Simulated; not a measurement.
**C2H4ClSi (SMILES C=C[SiH]Cl): the energy, rung by rung**

C2H4ClSi: 8 atoms, total charge 0, spin state doublet. As SMILES, `C=C[SiH]Cl`. Geometry: optimised at B3LYP/def2-SVP.

```xyz
8

C     0.6609    1.0501   -0.6639
C     0.6159   -0.0624    0.0920
Si   -0.9238   -0.6470    0.9513
Cl   -1.0201   -2.7349    0.9893
H    -0.2342    1.6457   -0.8792
H     1.5954    1.4121   -1.1073
H     1.5476   -0.6121    0.2794
H    -2.1493   -0.1087    0.2824
```

Each level gives the dissociation energy of the H8–Si3 bond into doublet H and singlet C2H3ClSi (shapes relaxed at B3LYP/def2-SVP, no zero-point term) (eV). The values are calculated.

```tsv
level	kind	program	value (eV)	less CCSD(T)/def2-SVP	CPU time (all runs)
UHF/def2-SVP	Hartree–Fock	unnamed code	2.43	-0.02	3.2 s
USVWN5/def2-SVP	LDA	unnamed code	2.78	+0.33	2.7 s
UBLYP/def2-SVP	GGA	unnamed code	2.45	0.00	5.3 s
U-r2SCAN/def2-SVP	meta-GGA	unnamed code	2.79	+0.34	12 s
UB3LYP/def2-SVP	global hybrid	unnamed code	2.57	+0.12	6.8 s
UCAM-B3LYP/def2-SVP	range-separated hybrid	unnamed code	2.63	+0.18	7.8 s
UB2PLYP/def2-SVP	double hybrid	unnamed code	2.53	+0.08	8.7 s
UCCSD(T)/def2-SVP	coupled cluster or CI	unnamed code	2.45	0.00	23 s
```

Differences are taken from UCCSD(T)/def2-SVP for orientation; it has basis-set and higher-order errors of its own. Correlated wave functions underbind in double-zeta sets. The values span 2.43 to 2.79 eV. Spin contamination of the reference (⟨S²⟩ at least 0.1 too high) touches UHF/def2-SVP, UCCSD(T)/def2-SVP (up to 0.15 too high). A fragment with an even electron count was run as a singlet and may have a lower triplet. Measured bond enthalpies also hold zero-point and thermal terms, a few tenths of an eV less. CPU times are rough (shared hosts, several kinds of processor and program).

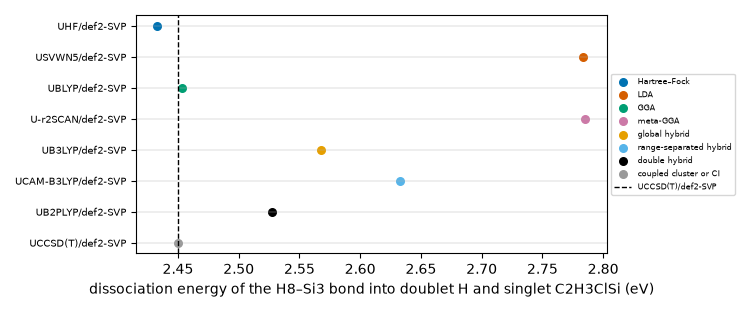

The values of the table, level by level.

Hardware used for the timed runs behind this: one thread of Arm Neoverse V1. The machines were shared with other jobs. The program was a development build.
